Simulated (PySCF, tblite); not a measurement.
# C₃H₅B₂F₂O radical: geometry, infrared bands and EPR parameters

Aim: predict the infrared bands and EPR parameters of C₃H₅B₂F₂O radical (`BOB(F)[C]1C[C@H]1F`).

Computed with tblite 0.8.0 and PySCF 2.14.0, with density-fitted response routines of our own, on a single molecule in the gas phase. Atoms are numbered from 0 throughout.

## 1. The molecule as given

13 atoms, charge 0, multiplicity 2; geometry from: force field or distance geometry start.

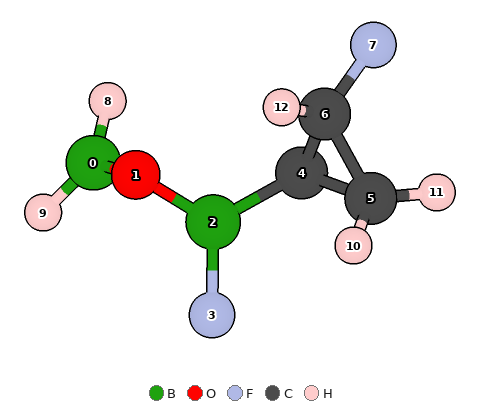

As it starts; boron green, oxygen red, fluorine light blue, carbon dark grey, hydrogen pink, atoms numbered.

## 2. Relaxing the molecule with GFN2-xTB

What the job is given:

```
{"job": {"kind": "relax", "xc": "GFN2-xTB", "basis": "xTB"}, "charge": 0, "multiplicity": 2}
B      2.687400    -0.373400     0.055300
O      1.663200     0.685300    -0.076000
B      0.553900     0.066100    -0.777100
F      0.495000     0.130600    -2.233300
C     -0.658700    -0.609500     0.038500
C     -2.006700     0.040600    -0.294500
C     -1.298200     0.372600     1.003100
F     -1.865800    -0.247900     2.104700
H      2.704200    -1.067600     1.014300
H      3.514200    -0.486000    -0.763700
H     -2.008300     0.879400    -1.023000
H     -2.876900    -0.639400    -0.171300
H     -0.907500     1.406300     1.105300
```

Command:

```bash
$ OMP_NUM_THREADS=1 python probes_run.py task.json out
```

The driver reads the jobs from task.json and runs them one after another.

Standard output:

```text
step      E/eV     max force
  0    -677.93953    4.203
  1    -678.61847    2.962
  2    -679.06262    2.439
  3    -679.18142    0.719
  4    -679.22187    0.632
  5    -679.32838    0.879
  6    -679.38848    0.962
  7    -679.45613    0.816
  8    -679.49347    0.712
  9    -679.55283    0.758
 10    -679.62735    0.988
 11    -679.72276    1.223
 12    -679.82874    1.212
 13    -679.92779    0.741
 14    -679.97131    0.670
 15    -679.99818    0.465
 16    -680.02917    0.406
 17    -680.04979    0.602
 18    -680.07274    0.606
 19    -680.09810    0.576
 20    -680.11746    0.369
 21    -680.13556    0.344
 22    -680.15271    0.447
 23    -680.18099    0.567
 24    -680.20541    0.466
 25    -680.23432    0.516
 26    -680.26644    0.675
 27    -680.30340    0.670
 28    -680.33609    0.687
 29    -680.36282    0.472
 30    -680.39193    0.514
 31    -680.42821    0.703
 32    -680.45894    0.523
 33    -680.48017    0.510
 34    -680.49476    0.416
 35    -680.50728    0.407
 36    -680.52331    0.355
 37    -680.53217    0.230
 38    -680.53945    0.223
 39    -680.54380    0.197
 40    -680.54894    0.169
 41    -680.55408    0.177
 42    -680.55932    0.211
 43    -680.56462    0.186
 44    -680.56951    0.193
 45    -680.57317    0.152
 46    -680.57584    0.145
 47    -680.57794    0.130
 48    -680.57964    0.097
 49    -680.58112    0.112
 50    -680.58264    0.122
 51    -680.58454    0.158
 52    -680.58690    0.139
 53    -680.58926    0.126
 54    -680.59119    0.100
 55    -680.59275    0.104
 56    -680.59417    0.105
 57    -680.59544    0.082
 58    -680.59645    0.074
 59    -680.59736    0.069
 60    -680.59845    0.112
 61    -680.59971    0.115
 62    -680.60119    0.089
 63    -680.60264    0.093
 64    -680.60416    0.112
 65    -680.60588    0.118
 66    -680.60735    0.096
 67    -680.60803    0.054
 68    -680.60826    0.041
 69    -680.60839    0.034
 70    -680.60849    0.021
 71    -680.60859    0.020
 72    -680.60863    0.014
 73    -680.60866    0.012
 74    -680.60868    0.011
 75    -680.60870    0.011
 76    -680.60873    0.011
 77    -680.60875    0.009
```

The steps of the relaxation: (not every step is listed)

```csv
step,energy from step 0 (eV),largest force (eV/Å)
0,0.0000,4.2027
1,-0.6789,2.9619
2,-1.1231,2.4393
3,-1.2419,0.7187
4,-1.2823,0.6322
5,-1.3889,0.8787
6,-1.4489,0.9623
7,-1.5166,0.8157
8,-1.5539,0.7119
14,-2.0318,0.6703
20,-2.1779,0.3693
26,-2.3269,0.6755
32,-2.5194,0.5229
38,-2.5999,0.2227
44,-2.6300,0.1926
50,-2.6431,0.1225
56,-2.6546,0.1051
62,-2.6617,0.0892
68,-2.6687,0.0413
72,-2.6691,0.0140
73,-2.6691,0.0124
74,-2.6692,0.0108
75,-2.6692,0.0112
76,-2.6692,0.0108
77,-2.6692,0.0094
```

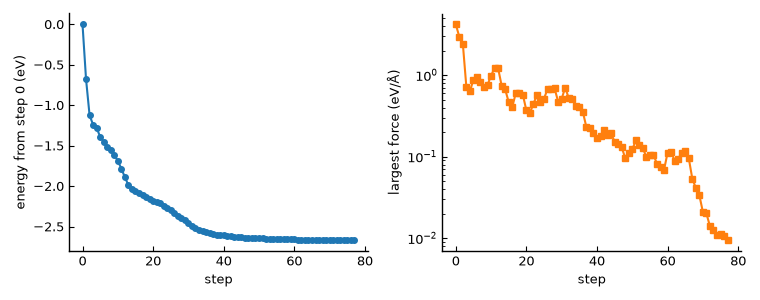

Energy and force, step by step.

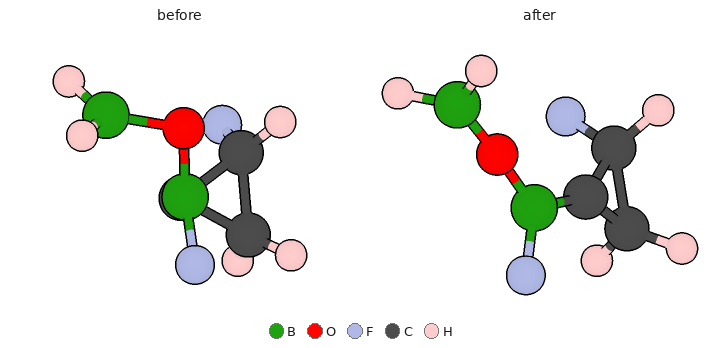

The geometry before (left) and after (right).

Close pairs (by a distance rule), those that changed most:

```csv
bond,before (Å),after (Å),change (Å)
B0–O1,1.479,1.296,-0.183
O1–B2,1.451,1.319,-0.132
B2–C4,1.610,1.505,-0.105
B2–F3,1.459,1.354,-0.105
C4–C5,1.533,1.466,-0.067
C4–C6,1.518,1.462,-0.056
C5–H10,1.111,1.083,-0.028
C5–H11,1.111,1.084,-0.027
```

The end geometry stands in the next job.

## 3. Harmonic vibrations with GFN2-xTB

What the job is given:

```
{"job": {"kind": "ir", "xc": "GFN2-xTB", "basis": "xTB"}, "charge": 0, "multiplicity": 2}
B      2.877008    -0.479384     0.129385
O      1.708230    -0.317268    -0.405945
B      0.529472    -0.222616    -0.989833
F      0.474277    -0.527187    -2.308082
C     -0.719805     0.231559    -0.284219
C     -2.183997     0.305563    -0.253361
C     -1.370060     0.562668     0.982220
F     -1.377022    -0.370906     1.989562
H      3.172151    -1.524857     0.589994
H      3.631036     0.428116     0.160688
H     -2.698805     1.142715    -0.708617
H     -2.733209    -0.625319    -0.340074
H     -1.313663     1.554013     1.420554
```

Standard output:

```text
mode    cm-1     km/mol
  1      54.4      3.55
  2      69.2      3.10
  3      99.4      1.12
  4     141.7      1.86
  5     158.9      0.52
  6     295.0      0.29
  7     334.3      1.31
  8     375.0      6.64
  9     410.3     18.99
 10     466.6     30.59
 11     511.3     42.18
 12     600.8      1.97
 13     789.6     20.23
 14     865.2      6.97
 15     880.5    105.40
 16     932.2     54.61
 17     948.6     17.42
 18     982.2     48.02
 19    1038.1     10.62
 20    1046.6     19.90
 21    1074.1     82.31
 22    1110.6    270.47
 23    1159.1     53.43
 24    1226.1      5.79
 25    1263.5      7.97
 26    1380.1     16.27
 27    1525.7     52.48
 28    1546.0    161.81
 29    2530.7    119.29
 30    2537.7    128.19
 31    3001.7     15.98
 32    3025.9      9.79
 33    3031.4      2.75
```

Which atoms move in the most intense modes:

```csv
cm⁻¹,km/mol,atoms
880,105.4,"H9 36 %, H8 36 %, B0 26 %"
932,54.6,"H9 35 %, H8 34 %, B0 20 %"
1074,82.3,"C5 19 %, B2 18 %, H11 16 %, C6 12 %"
1111,270.5,"B2 44 %, F3 14 %, H9 11 %"
1159,53.4,"H12 26 %, B2 24 %, C6 21 %"
1546,161.8,"C4 44 %, O1 16 %, C5 12 %, C6 12 %"
2531,119.3,"H9 71 %, H8 25 %"
2538,128.2,"H8 68 %, H9 22 %, B0 11 %"
```

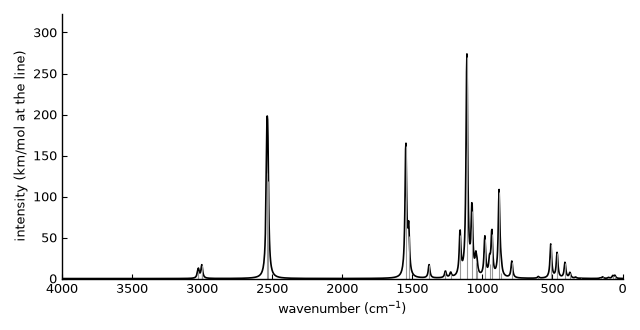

The infrared spectrum from these modes, unscaled. Lines are broadened to a width of 14 cm⁻¹ (Lorentzian).

## 4. EPR parameters: B3LYP/pcH-1

Settings changed since step 3:

```diff
@@ -1,2 +1,2 @@
-{"job": {"kind": "ir", "xc": "GFN2-xTB", "basis": "xTB"}, "charge": 0, "multiplicity": 2}
+{"job": {"kind": "epr", "basis": "pcH-1"}, "charge": 0, "multiplicity": 2}
 B      2.877008    -0.479384     0.129385
```

Method: UKS B3LYP, pcH-1 on B C F H O, non-relativistic, mean-field spin-orbit, GIAO.

Standard output:

```text
UKS, coarse grid
  cycle   1  E = -441.87646444  |g| = 6.49e-01
  cycle   2  E = -441.64847227  |g| = 1.07e+00
  cycle   3  E = -442.00815971  |g| = 1.04e-01
  cycle   4  E = -442.01171840  |g| = 5.58e-02
  cycle   5  E = -442.01273227  |g| = 1.28e-02
  cycle   6  E = -442.01279124  |g| = 4.80e-03
  cycle   7  E = -442.01280302  |g| = 1.16e-03
  cycle   8  E = -442.01280372  |g| = 7.95e-04
UKS, final grid
  cycle   1  E = -442.01276355  |g| = 1.10e-03
  cycle   2  E = -442.01276311  |g| = 1.60e-03
  cycle   3  E = -442.01276401  |g| = 9.86e-05
  cycle   4  E = -442.01276401  |g| = 3.32e-05
  cycle   5  E = -442.01276401  |g| = 1.86e-05
E = -442.01276401 Eh   <S^2> = 0.7533 (exact 0.7500)
g shifts (ppm)      1          2          3
  rmc          -156       -156       -156
  gc              4         44         33
  oz_so         117        414       1399
  total         -36        302       1276
hyperfine (MHz)  atom isotope    a_iso     a_fc   dipolar eigenvalues
    0   11B      -3.74      -3.74     -1.05     -0.60      1.65
    1   17O      -4.37      -4.37    -16.69      7.87      8.82
    2   11B     -30.48     -30.48     -7.02      0.73      6.29
    3   19F       9.07       9.07    -40.84    -35.12     75.95
    4   13C      70.28      70.28    -71.40    -67.19    138.59
    5   13C     -27.22     -27.22     -4.50      2.12      2.38
    6   13C     -16.23     -16.23     -3.56     -1.16      4.72
    7   19F      91.17      91.17    -59.54    -49.15    108.69
    8    1H      13.52      13.52     -1.13     -0.89      2.02
    9    1H      13.81      13.81     -1.13     -0.91      2.04
   10    1H     118.21     118.21     -5.07     -3.43      8.50
   11    1H     105.18     105.18     -5.45     -2.41      7.86
   12    1H      46.65      46.65     -5.04     -2.40      7.44
```

Run time: 48 s. Hardware: 1 thread of Arm Neoverse V1, shared host; peak memory 0.99 GiB.

Principal g values 2.00228, 2.00262, 2.00360; g(iso) = 2.00283, against 2.00232 for a free electron.

Hyperfine couplings; where a row names several nuclei, a(iso) is their mean (it holds for fast rotation or exchange) and the dipolar term the largest among them:

```csv
nuclei,isotope,a(iso) (MHz),"a(iso) (G, at g = 2.0023)",largest dipolar term (MHz)
H10,1H,118.2,42.2,8.5
H11,1H,105.2,37.5,7.9
F7,19F,91.2,32.5,108.7
C4,13C,70.3,25.1,138.6
H12,1H,46.7,16.6,7.4
B2,11B,-30.5,-10.9,-7.0
C5,13C,-27.2,-9.7,-4.5
C6,13C,-16.2,-5.8,4.7
"H8, H9",1H,13.7,4.9,2.0
F3,19F,9.1,3.2,76.0
O1,17O,-4.4,-1.6,-16.7
B0,11B,-3.7,-1.3,1.7
```

Mulliken spin populations:

B0 -0.01; O1 0.04; B2 0.03; F3 0.02; C4 0.88; C5 -0.07; C6 -0.04; F7 0.02; H8 0.01; H9 0.01; H10 0.05; H11 0.04; H12 0.02

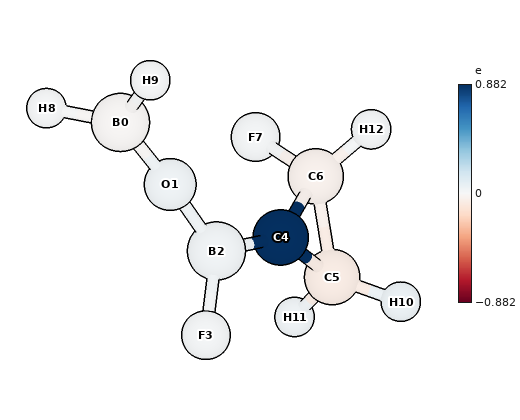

Mulliken spin populations, as colours on the atoms.

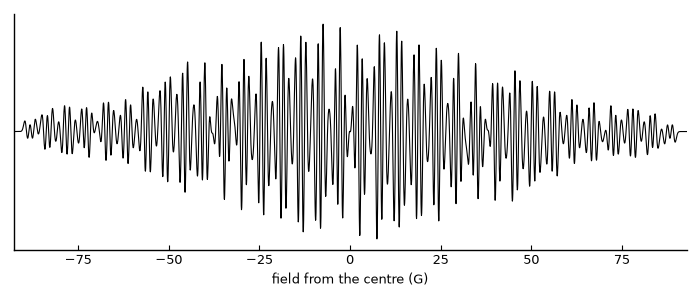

First-order isotropic spectrum (first derivative, main isotopes with spin only, couplings over 0.8 MHz, Gaussian width 0.4 G; couplings of the frozen geometry, rotation of groups not averaged beyond the rows shown).

The fields below are evaluated on a grid from the run's orbitals.

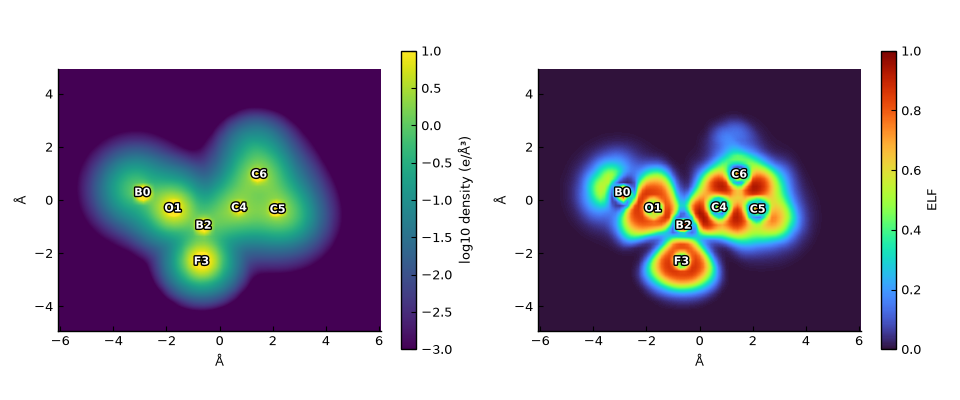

Density (left) and ELF (right) in a plane through or near 7 of the atoms.

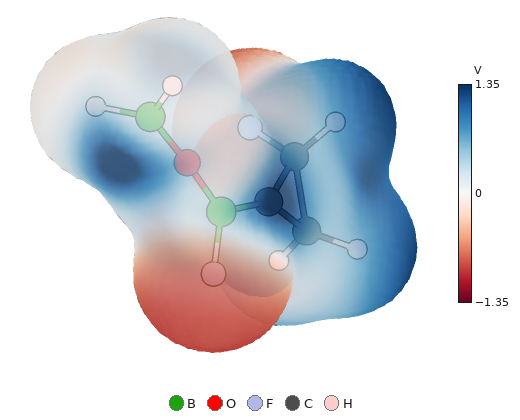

Electrostatic potential on the surface of density 0.002 e/bohr³; red is low, blue high. It runs from -0.90 V near F3 to 1.35 V near B0.

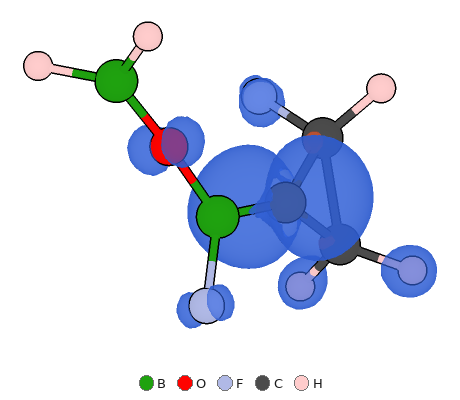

Spin density at ±0.04 e/Å³ (alpha excess blue, beta excess red).

## 5. Outcome

| quantity | value |
| --- | --- |
| strongest single infrared mode (GFN2-xTB) | 1111 cm⁻¹, 270 km/mol |
| zero-point energy (GFN2-xTB) | 50.6 kcal/mol |
| g(iso) (B3LYP) | 2.00283 |
| ⟨S²⟩ | 0.753 (exact 0.75) |
| largest a(iso) (averaged by class) | 1H on H10, 118.2 MHz |
| potential on the surface of density 0.002 e/bohr³, 1st and 99th percentile | -0.90 V and 1.35 V |

The optimisation took 77 steps and gained 2.669 eV; among the close pairs (by a distance rule), B0–O1 changed most, from 1.479 to 1.296 Å. No mode is imaginary among the 33: a minimum at this level. The strongest single mode, at 1111 cm⁻¹, has its largest shares on B2, F3 and H9 (the list is cut at 3 atoms). Unscaled tight-binding wavenumbers are off by several per cent, some by more. Its intensities can rank the bands wrongly. Most of the unpaired spin sits on C4 (0.88 e). The isotropic g lies 0.5 ppt above the free-electron value. These values are for one conformer; the search (at its own cheap level) found 2 more, at 0.00, 0.63 kcal/mol (those within 0.05 may be mirror or relabelled copies), and measured spectra average over such forms.
